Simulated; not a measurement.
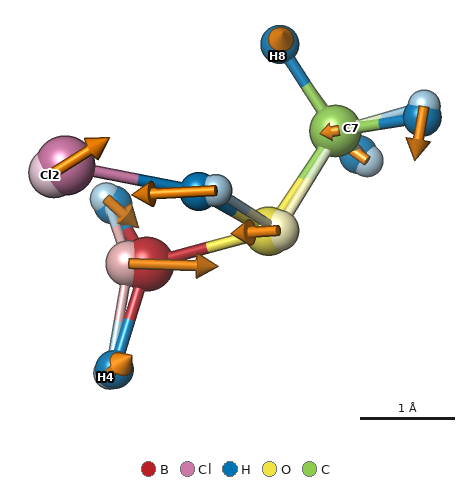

This is a saddle-point search of CH6BClO (coarse preliminary run). The starting structure is drawn faded, the final one solid; orange arrows show the displacements, magnified 5 times. The two geometries are superimposed by the best rigid fit.

A ball-and-stick model, seen from a free direction.

The reaction that was planned forms B1–O6, Cl2–H5 and breaks B1–Cl2, H5–O6 (atoms numbered from 1 in input order).

Theory: RKS PBE0-D4/def2-SVP.

Input
```yaml
crystal:
  periodic: [false, false, false]
  atoms:
    - {symbol: B, position_ang: [-0.837373, -0.380051, -1.029436]}
    - {symbol: Cl, position_ang: [-0.277423, 1.542342, -1.862800]}
    - {symbol: H, position_ang: [0.001530, -1.181884, -1.340069]}
    - {symbol: H, position_ang: [-2.025793, -0.478266, -1.141990]}
    - {symbol: H, position_ang: [-0.299962, 1.321308, -0.122237]}
    - {symbol: O, position_ang: [-0.480929, 0.262092, 0.554955]}
    - {symbol: C, position_ang: [0.743580, -0.180490, 1.115536]}
    - {symbol: H, position_ang: [1.579619, -0.090220, 0.402400]}
    - {symbol: H, position_ang: [0.636840, -1.233961, 1.411687]}
    - {symbol: H, position_ang: [0.959911, 0.419232, 2.011955]}
basis:
  gaussian: {orbitals: def2-SVP}
hamiltonian: {xc: pbe0, dispersion: d4}
saddle:
  f_tol: 0.04
  max_steps: 70
  order_check: false
  mode_guess:
    - [-0.0541, -0.5187, 1.2915]
    - [0.2453, 0.7604, 0.6077]
    - [0.0000, 0.0000, 0.0000]
    - [0.0000, 0.0000, 0.0000]
    - [0.1553, 0.9599, -1.5251]
    - [-0.3466, -1.2016, -0.3741]
    - [0.0000, 0.0000, 0.0000]
    - [0.0000, 0.0000, 0.0000]
    - [0.0000, 0.0000, 0.0000]
    - [0.0000, 0.0000, 0.0000]
```

What happened in the run?

Answer. The search converged after 15 steps with a largest force component of 0.0032 eV/Å and a curvature of −8.67 eV/Å² along the mode that it followed. The largest moves after the best rigid fit, 0.20 Å, are those of B1 and H5. Largest moves by element: B 0.20 Å, H 0.19 Å, Cl 0.15 Å, O 0.12 Å, C 0.04 Å. Near-neighbour distances that change, for instance: B1–O6 1.746 → 1.463 Å, Cl2–H5 1.755 → 1.483 Å, B1–C7 2.672 → 2.473 Å, B1–Cl2 2.169 → 2.273 Å. Among the angles between lasting bonds that change: H3–B1–H4 127.9° → 123.5°. The run took about 3 core-minutes on a shared host.
